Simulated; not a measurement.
# Rb2LiCoBr6 (double perovskite) (Fm-3m): Hubbard U and Hund's J by constrained RPA

Aim: U, U′ and J for the Co eg shell of Rb2LiCoBr6 (double perovskite) (Fm-3m).

Method: non-magnetic LDA, then constrained RPA, plane waves, PAW.

The structure was built from a prototype and need not be the compound's stable phase.

### 1. The starting structure

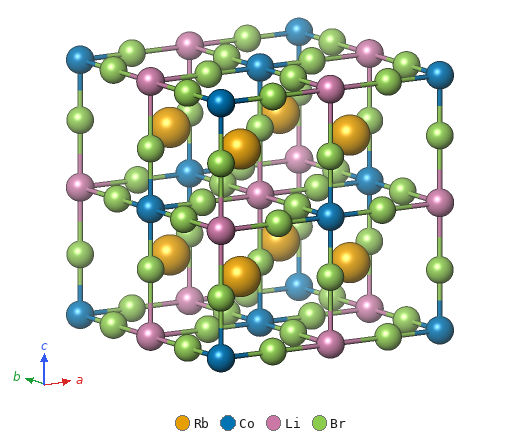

The starting structure, seen from a free direction (rubidium orange, cobalt blue, lithium pink, bromine green). This picture shows the conventional cell, with its axes. Some periodic images of atoms are drawn too.

The structure was relaxed with LDA. The structure type comes from a generator and need not be one that this composition takes. The structure was generated from a model, not taken from a measurement. The runs that relaxed it are not among those shown. The program's search for lower electronic states was switched off, so nothing shows that the state found is the lowest. The default PAW set here is soft_2. Its files were made with PBE.

### 2. LDA bands and orbital weights

This step: DFT, LDA, plane waves, PAW.

Contents of input.yaml:

```yaml
crystal:
  lattice:
    - [5.00094514, 0.0, 5.00094514]
    - [5.00094514, 5.00094514, 0.0]
    - [0.0, 5.00094514, 5.00094514]
  atoms:
    - { symbol: Rb, position: [0.25, 0.25, 0.25] }
    - { symbol: Rb, position: [0.75, 0.75, 0.75] }
    - { symbol: Co, position: [0.0, 0.0, 0.0] }
    - { symbol: Li, position: [0.5, 0.5, 0.5] }
    - { symbol: Br, position: [0.2365966959, 0.2365966959, 0.7634033041] }
    - { symbol: Br, position: [0.7634033041, 0.7634033041, 0.2365966959] }
    - { symbol: Br, position: [0.2365966959, 0.7634033041, 0.2365966959] }
    - { symbol: Br, position: [0.7634033041, 0.2365966959, 0.7634033041] }
    - { symbol: Br, position: [0.7634033041, 0.2365966959, 0.2365966959] }
    - { symbol: Br, position: [0.2365966959, 0.7634033041, 0.7634033041] }
kpoints:
  mp_grid: { grid: [4, 4, 4] }
  band_path:
    path:
      - [[0.0, 0.0, 0.0], [0.5, 0.0, 0.5], [0.625, 0.25, 0.625]]
      - [[0.375, 0.375, 0.75], [0.0, 0.0, 0.0], [0.5, 0.5, 0.5], [0.5, 0.25, 0.75], [0.5, 0.0, 0.5]]
    npoints: 10
hamiltonian:
  xc: lda
scf:
  occupations: { method: gaussian, width: 0.08 }
  n_extra_bands: 19
  max_iter: 150
  lower_state_search: "off"
output:
  eigenvalues: true
  forces: true
  stress: true
  fatbands: true
  write_density: true
  write_potential: true
  elf: true
  volumetric_format: npy
```

Started as:

```
$ dft run input.yaml --threads 8 --pin off --max-ram 14745MiB --backend cpu --events-out ev --progress --plain --runs-dir out
```

Numbers of over 12 decimals in the logs are rounded to 6 here.

What it wrote:

```text
scf.n_extra_bands = 19 over 40 filled bands (N_el = 80.0): the run solves 59 bands
Engine: dft, aarch64-unknown-linux-gnu
Pseudopotentials: kind: paw
Pseudopotential: Rb, paw, valence charge 9, recommended cutoff 420 eV (normal), Rb.paw
Pseudopotential: Co, paw, valence charge 17, recommended cutoff 420 eV (normal), Co.paw
Pseudopotential: Li, paw, valence charge 3, recommended cutoff 420 eV (normal), Li.paw
Pseudopotential: Br, paw, valence charge 7, recommended cutoff 420 eV (normal), Br.paw
Functional definition: SPW92
  exchange = slater_x
  correlation = pw_c
Crystal: 10 atoms, lattice volume = 250.142 Å³
Basis set: ecut = 420 eV, 4909 PW (Γ)
Bands: 59, of which v1, the nominal top of the filled ones, is band 40 counted from 1 (39 counted from 0)
Symmetry: 48 space group operations
Space group: Fm-3m (ITA 225), of the structure as read, at distance tolerance 6.3e-5 Å
k-points: 8 of 64
Non-local potential: Rb, projectors of the file, l = 0: 3, l = 1: 2, l = 2: 2
Non-local potential: Co, projectors of the file, l = 0: 3, l = 1: 2, l = 2: 3, l = 3: 1
Non-local potential: Li, projectors of the file, l = 0: 3, l = 1: 2, l = 2: 1
Non-local potential: Br, projectors of the file, l = 0: 2, l = 1: 2, l = 2: 2
PAW form: soft (Blöchl's): semilocal exchange-correlation on the pseudo side does not see the compensation charge
PAW frozen core: Rb, regenerated for the run's functional, and the local potential with it (the file was generated under x = pbe(κ = 0.804, μ = 0.219515), c = pbe(β = 0.066725))
PAW frozen core: Co, regenerated for the run's functional, and the local potential with it (the file was generated under x = pbe(κ = 0.804, μ = 0.219515), c = pbe(β = 0.066725))
PAW frozen core: Br, regenerated for the run's functional, and the local potential with it (the file was generated under x = pbe(κ = 0.804, μ = 0.219515), c = pbe(β = 0.066725))
PAW one-centre angular grid: Rb, 110 points (default); XC on 64 Gauss nodes
PAW one-centre angular grid: Co, 590 points (default); XC on 64 Gauss nodes
PAW one-centre angular grid: Li, 110 points (default); XC on 64 Gauss nodes
PAW one-centre angular grid: Br, 110 points (default); XC on 64 Gauss nodes
Initial density: superposition of atomic densities (neutral atoms: chi_scale 0, normalization atom), corrected by the library's trained network
Initial wavefunctions: pseudopotential atomic-orbital guess
Functional: x = slater, c = lda
SCF iter   1: F=—  HF=-27780.413103 eV  |F-HF|=—  |Δ(HF+E_count)|=         —  Δρ=5.32e-3  dr2=7.29e-2  ethr=1.77e-3  ⟨swp⟩=8.4  Hψ=2450  notcnv=0  defer=45
preconditioner: auto → Resta (q_TF=auto, 2.256 Å⁻¹)  ε∞=3.4  [insulator: Δε(μ)=0.439 eV  Ē_g=12.350 eV  σ=0.080 eV  W_gap=1.00  n_scr=58 (ndim 8)  ℏωp=19.1 eV  f_vac=0.006  D(μ)=0.00/eV (n_scr^D=0)  ε∞_Penn≈3.4]
SCF iter   2: F=—  HF=-27780.404254 eV  |F-HF|=—  |Δ(HF+E_count)|=   8.85e-3  Δρ=3.21e-3  dr2=2.84e-2  ethr=9.11e-5  ⟨swp⟩=2.0  Hψ=851  notcnv=0  defer=59
SCF iter   3: F=—  HF=-27780.399996 eV  |F-HF|=—  |Δ(HF+E_count)|=   4.26e-3  Δρ=4.27e-4  dr2=2.10e-4  ethr=3.55e-5  ⟨swp⟩=2.0  Hψ=387  notcnv=0  defer=59
SCF iter   4: F=—  HF=-27780.399970 eV  |F-HF|=—  |Δ(HF+E_count)|=   2.53e-5  Δρ=1.33e-4  dr2=3.94e-5  ethr=2.62e-7  ⟨swp⟩=2.0  Hψ=696  notcnv=0  defer=59
SCF iter   5: F=—  HF=-27780.399789 eV  |F-HF|=—  |Δ(HF+E_count)|=   1.82e-4  Δρ=5.09e-5  dr2=4.68e-6  ethr=4.92e-8  ⟨swp⟩=2.0  Hψ=528  notcnv=0  defer=59
SCF iter   6: F=—  HF=-27780.399788 eV  |F-HF|=—  |Δ(HF+E_count)|=   6.81e-7  Δρ=7.75e-6  dr2=2.98e-7  ethr=5.85e-9  ⟨swp⟩=2.0  Hψ=625  notcnv=0  defer=59
SCF iter   7: F=-27780.399788 eV  HF=-27780.399788 eV  |F-HF|=1.57e-8  |Δ(HF+E_count)|=   3.69e-8  Δρ=2.43e-6  dr2=1.99e-8  ethr=1.25e-10  ⟨swp⟩=21.1  Hψ=4103  notcnv=0
SCF 1 converged in 7 iterations: F = -27780.399788 eV  dr2 = 1.99e-8
  greatest PAW one-centre occupation: 1.001 electrons in one spin orbital (limit 2), on the Co atom at site 2 (counted from 0), in its partial waves of l = 1
NSCF: frozen V_eff on 62 k-points
SCF converged after 7 iterations
Free energy (F): -27780.399788 eV
Harris-Foulkes:  -27780.399788 eV  (|F-HF|=1.57e-8)
Internal energy: -27780.399778 eV  (E = F + TS)
E sigma→0 (E₀):  -27780.399783 eV
Entropy (-TS):   -0.000010 eV (-0.001 meV/atom)
Fermi energy:    4.820256 eV
--- Per-component energies (eV) ---
  E_band       = -721.281744
  E_kinetic    = 1671.021457
  E_local      = -7717.893360  (includes V_loc(G=0)·N_el)
  E_nonlocal   = 1215.867304
  E_hartree    = 2944.321664
  E_xc         = -1997.590662
  E_vxc        = -1125.301504  (∫ρ·V_xc dr)
  E_paw        = -19483.028007  (= ΣΔE_a)
  E_vpaw       = -653.627978  (= ΣTr[D̂ρ^β])
  E_aug_tail   = 0.000005  (compensation charges beyond the density's cutoff)
  E_ewald      = -4415.298016
  E_core_change = 2.199837  (= ΣΔE_core)
  E_smearing   = -0.000010  (= −TS)
  E_closure    = 0.000000  (closes the sum)
  Σ components = -27780.399788   (vs F -27780.399788, Δ=0.00e0)
--- Forces (eV/Å), atoms counted from 1 ---
  atom   1  Rb     0.00000000     0.00000000     0.00000000
  atom   2  Rb    -0.00000000     0.00000000     0.00000000
  atom   3  Co    -0.00000000     0.00000000     0.00000000
  atom   4  Li     0.00000000    -0.00000000     0.00000000
  atom   5  Br    -0.00038242     0.00000000    -0.00000000
  atom   6  Br     0.00038242    -0.00000000     0.00000000
  atom   7  Br     0.00000000     0.00000000    -0.00038242
  atom   8  Br     0.00000000    -0.00000000     0.00038242
  atom   9  Br    -0.00000000    -0.00038242     0.00000000
  atom  10  Br     0.00000000     0.00038242    -0.00000000
  max |Σ_I F_I| component: 3.33e-17 eV/Å
--- Stress (GPa, compression-positive) ---
       -0.013307      -0.000000      -0.000000
       -0.000000      -0.013307      -0.000000
       -0.000000       0.000000      -0.013307
  P = ⅓ Tr σ = -0.0133 GPa (-0.133 kbar)
--- Band table (eV; the first three rows and the last of 8) ---
  k-point 0: bands = [... 36 lower, 4.2320, 4.4463, 4.4463, 4.4463, 6.1232, 6.1232, 8.8467, 9.1255, ... 15 higher]
  k-point 1: bands = [... 36 lower, 4.2690, 4.2996, 4.3566, 4.3566, 5.8485, 5.8485, 9.3258, 9.8478, ... 15 higher]
  k-point 2: bands = [... 36 lower, 4.0002, 4.2931, 4.4028, 4.4028, 5.6718, 5.6718, 9.9104, 10.6046, ... 15 higher]
  k-point 7: bands = [... 36 lower, 3.9163, 4.4516, 4.4516, 4.6016, 5.3446, 5.7424, 10.9692, 11.5835, ... 15 higher]
```

Wall time 13 s (8 threads of Arm Neoverse N1, shared host); peak memory 1.1 GiB.

In the SCF lines HF is the Harris–Foulkes energy and dr2 the Hartree energy of the density residual, in eV; the loop may stop once dr2 is under the threshold and the program's other checks hold. Hψ counts applications of the Hamiltonian.

This step gave:

```yaml
pressure: -0.01331 GPa
filled_bands: 40
gap: 0.4133 eV
valence_top_at: X
conduction_bottom_at: X
least_direct_gap: 0.4133 eV
```

The gap is direct, at (0.500, 0.000, 0.500).

The electronic bands at the labelled points (eV, zero at the Fermi level):

```tsv
point	band 37	band 38	band 39	band 40	band 41	band 42	band 43	band 44
Γ	-0.59	-0.37	-0.37	-0.37	1.30	1.30	4.03	4.31
X	-0.67	-0.41	-0.22	-0.22	0.20	1.28	6.20	6.31
U	-0.65	-0.53	-0.26	-0.25	0.43	1.05	5.91	6.42
jump to K	-0.65	-0.53	-0.26	-0.25	0.43	1.05	5.91	6.42
Γ	-0.59	-0.37	-0.37	-0.37	1.30	1.30	4.03	4.31
L	-0.82	-0.53	-0.42	-0.42	0.85	0.85	5.09	5.78
W	-0.90	-0.37	-0.37	-0.22	0.52	0.92	6.15	6.76
X	-0.67	-0.41	-0.22	-0.22	0.20	1.28	6.20	6.31
```

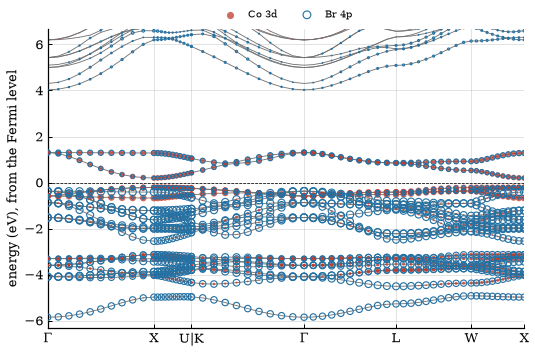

Electronic bands along the path; dots are coloured as in the legend, and their area grows with the weight.

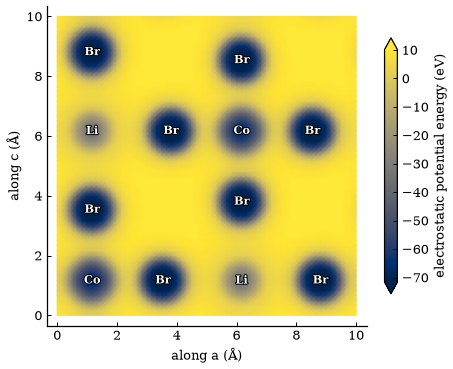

Electrostatic potential energy in the ac plane of the conventional cell at fractional y = 0.000, with atoms of Co and Li and Br within 0.2 Å of it. With pseudopotentials it is smooth inside the atoms' cores, unlike the true potential. The map starts off the cell's origin, so that atoms lie inside it.

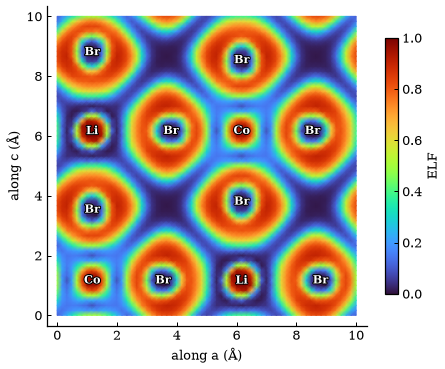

ELF in the ac plane of the conventional cell at fractional y = 0.000, with atoms of Co and Li and Br within 0.2 Å of it. It is the smooth field of the valence electrons, not physical close to the nuclei. The map starts off the cell's origin, so that atoms lie inside it.

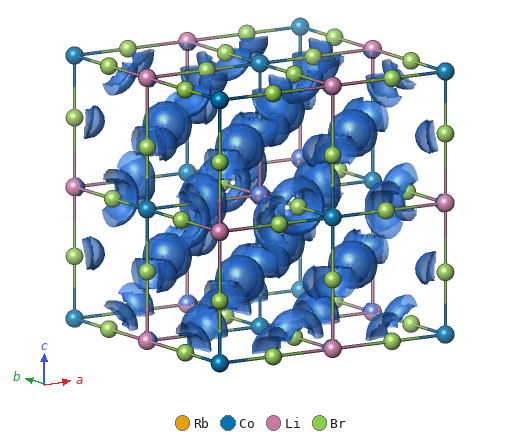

Surface of ELF = 0.85.

### 3. Constrained RPA: Co eg, bands c1 to c2, 2×2×2 mesh, medium accuracy

Constrained RPA screens the interaction with every transition except those inside the target bands, which a later many-body model would treat itself.

This step: constrained RPA on LDA, plane waves, PAW.

input.yaml, the sections that differ from step 2:

```yaml
kpoints:
  mp_grid: { grid: [4, 4, 4] }
output:
  crpa:
    kmesh: [2, 2, 2]
    target_bands: [c1, c2]
    projections: [{ species: Co, l: d, shell: 3, orbitals: [dz2, dx2-y2] }]
  local_orbitals:
    kmesh: [4, 4, 4]
    orbitals: [{ species: Co, l: d, shell: 3, orbitals: [dz2, dx2-y2] }]
    window: { bands: [c1, c2] }
    seedname: lo
# crystal, hamiltonian, scf: as in step 2
```

What it wrote:

```text
[...]
Crystal: 10 atoms, lattice volume = 250.142 Å³
Basis set: ecut = 420 eV, 4909 PW (Γ)
Bands: 59, of which v1, the nominal top of the filled ones, is band 40 counted from 1 (39 counted from 0)
Symmetry: 48 space group operations
[...]
k-points: 8 of 64
[...]
SCF iter   1: F=—  HF=-27780.412927 eV  |F-HF|=—  |Δ(HF+E_count)|=         —  Δρ=5.32e-3  dr2=7.29e-2  ethr=1.77e-3  ⟨swp⟩=8.4  Hψ=2450  notcnv=0  defer=45
[...]
SCF iter   7: F=-27780.399788 eV  HF=-27780.399788 eV  |F-HF|=1.65e-8  |Δ(HF+E_count)|=   3.74e-8  Δρ=2.45e-6  dr2=2.07e-8  ethr=1.25e-10  ⟨swp⟩=14.1  Hψ=2105  notcnv=0
SCF 1 converged in 7 iterations: F = -27780.399788 eV  dr2 = 2.07e-8
[...]
NSCF: frozen V_eff on 11 k-points
[...]
cRPA screening: q 1/8
cRPA screening: q 2/8
cRPA screening: q 6/8 (q-point 4)
SCF converged after 7 iterations
Free energy (F): -27780.399788 eV
[...]
Internal energy: -27780.399778 eV  (E = F + TS)
E sigma→0 (E₀):  -27780.399783 eV
Entropy (-TS):   -0.000010 eV (-0.001 meV/atom)
Fermi energy:    4.820257 eV
[...]
--- Band table (eV; the first three rows and the last of 8) ---
  k-point 0: bands = [... 36 lower, 4.2320, 4.4463, 4.4463, 4.4463, 6.1232, 6.1232, 8.8467, 9.1255, ... 15 higher]
  k-point 1: bands = [... 36 lower, 4.2690, 4.2996, 4.3566, 4.3566, 5.8485, 5.8485, 9.3258, 9.8478, ... 15 higher]
  k-point 2: bands = [... 36 lower, 4.0002, 4.2931, 4.4028, 4.4028, 5.6718, 5.6718, 9.9104, 10.6046, ... 15 higher]
  k-point 7: bands = [... 36 lower, 3.9163, 4.4516, 4.4516, 4.6016, 5.3446, 5.7424, 10.9692, 11.5835, ... 15 higher]
--- cRPA (band scheme, projected local orbitals): target bands 41..42 (1-based), 2 Wannier function(s), 2×2×2 mesh, 84 bands' worth read of 89 solved, ecut_chi 136.0 eV, v(q+G=0) probe_charge, pair densities all_electron ---
  χ-basis size per q: N_G = 886..934
  window electrons = 0.0000, filled by tetrahedron_uncorrected; constrained ε̄⁻¹(q = 0, 0) head = 0.183942; min gauge Gram eig = 0.4639
  Kanamori averages over each shell's own Wannier functions (sites counted from 0, functions from 1):
    Site 2, 3D, 2 of 5 d orbitals (Wannier functions 1, 2; wannier90's mr 1, 4):
      screened: U = 1.8901 eV, U' = 1.2934 eV, J = 0.2983 eV
      screened, to within: U = 3.6e-3 eV, U' = 3.6e-3 eV, J = 4.3e-4 eV
      bare: V = 12.0998 eV, V' = 11.0810 eV, J = 0.5094 eV
  Hermiticity witness max|P − P†| over intra, direct and exchange elements: 5.33e-15 eV (screened), 1.78e-15 eV (bare)
  Reality witness max|Im| over intra, direct and exchange elements: 8.72e-18 eV (screened), 5.43e-17 eV (bare)
```

Elapsed: 26 s, on 8 threads; peak memory 1.4 GiB; 3 min of CPU time.

This step gave:

* U: 1.890 eV
* U prime (inter-orbital): 1.293 eV
* J: 0.2983 eV
* bare V: 12.10 eV
* bare J: 0.5094 eV
* stated bound on U: 0.003534 eV
* U over bare V: 0.1562
* electrons in the window: 0
* head of the constrained inverse dielectric matrix: 0.1839
* least eigenvalue of the projection's overlap: 0.4639
* target functions: 2
* bands in the sums: 84
* r.m.s. miss of the model bands: 0.002552 eV
* width of the target bands: 1.106 eV
* weight of the projected orbitals in the window: 0.5040

On the Co eg shell, screening brings the on-site interaction from 12.1 eV down to U = 1.89 eV.

Kanamori averages over each shell's functions. Crpa shells, by row:

```tsv
site	element	shell	orbitals	U (eV)	U' (eV)	J (eV)	bare V (eV)	bare V' (eV)	bare J (eV)	bound on U (eV)
3	Co	3D	2	1.89	1.293	0.2983	12.1	11.08	0.5094	0.003534
```

Density-density elements U_iijj, eV. U matrix, by row:

```tsv
orbital	Co3 dz2	Co3 dx2-y2
Co3 dz2	1.89	1.293
Co3 dx2-y2	1.293	1.89
```

Exchange elements U_ijji, eV. J matrix, by row:

```tsv
orbital	Co3 dz2	Co3 dx2-y2
Co3 dz2	-	0.298
Co3 dx2-y2	0.298	-
```

Projected local orbitals of the target window. Electronic bands along the path, in eV, zero at the Fermi level; # counts the bands kept:

```tsv
point	#1	#2
Γ	1.30	1.30
X	0.20	1.28
U	0.43	1.04
jump to K	0.43	1.04
Γ	1.30	1.30
L	0.85	0.85
W	0.52	0.92
X	0.20	1.28
```

The same for Kohn-Sham, solved directly:

```tsv
point	#1	#2
Γ	1.30	1.30
X	0.20	1.28
U	0.43	1.05
K	0.43	1.05
Γ	1.30	1.30
L	0.85	0.85
W	0.52	0.92
X	0.20	1.28
```

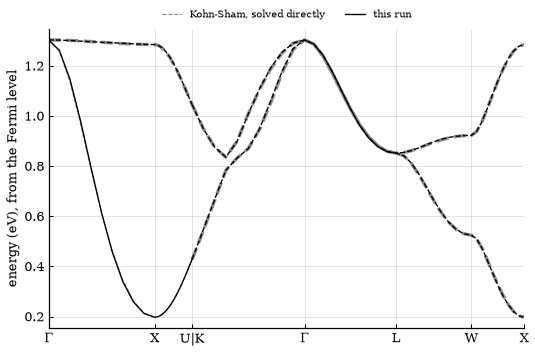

Electronic bands along the path; dashed: Kohn-Sham, solved directly.

Onsite levels, by row:

```tsv
orbital	level less Fermi level (eV)
Co3 dz2	0.8411
Co3 dx2-y2	0.8411
```

Largest distinct elements between sites. Hoppings, by row:

```tsv
from	to	cell	distance (Å)	t (eV)
Co3 dx2-y2	Co3 dx2-y2	0 -1 0	7.072	0.0988
Co3 dz2	Co3 dz2	0 -1 1	7.072	0.0652
Co3 dz2	Co3 dx2-y2	0 -1 1	7.072	-0.0583
Co3 dz2	Co3 dz2	0 -1 0	7.072	-0.0358
Co3 dz2	Co3 dz2	1 -1 1	10	0.011
Co3 dz2	Co3 dx2-y2	1 -1 -1	10	0.0073
Co3 dx2-y2	Co3 dx2-y2	2 0 -2	14.14	0.0068
Co3 dx2-y2	Co3 dx2-y2	-1 1 -1	10	-0.0058
Co3 dz2	Co3 dz2	-2 0 0	14.14	0.0045
Co3 dz2	Co3 dz2	0 -2 0	14.14	-0.0025
Co3 dx2-y2	Co3 dx2-y2	0 -1 1	7.072	-0.0021
Co3 dx2-y2	Co3 dx2-y2	1 0 1	12.25	0.0017
```

[end of part 1 of 2]

[Paths, hosts, dates, memory and timing lines, banners, echoed tables and standing remarks are left out of the program output.]

[Logs are printed without paths, hosts, clocks, repeated set-up lines and the standing remarks that a program may print on its own settings, such as how far it seeks lower states.]

[Runs of the session that timed out or met a known fault of the program may be left out.]

[Hosts, paths, dates, database ids (printed as entryN), source tags and the programs' standing remarks are cut or masked in the printed files.]
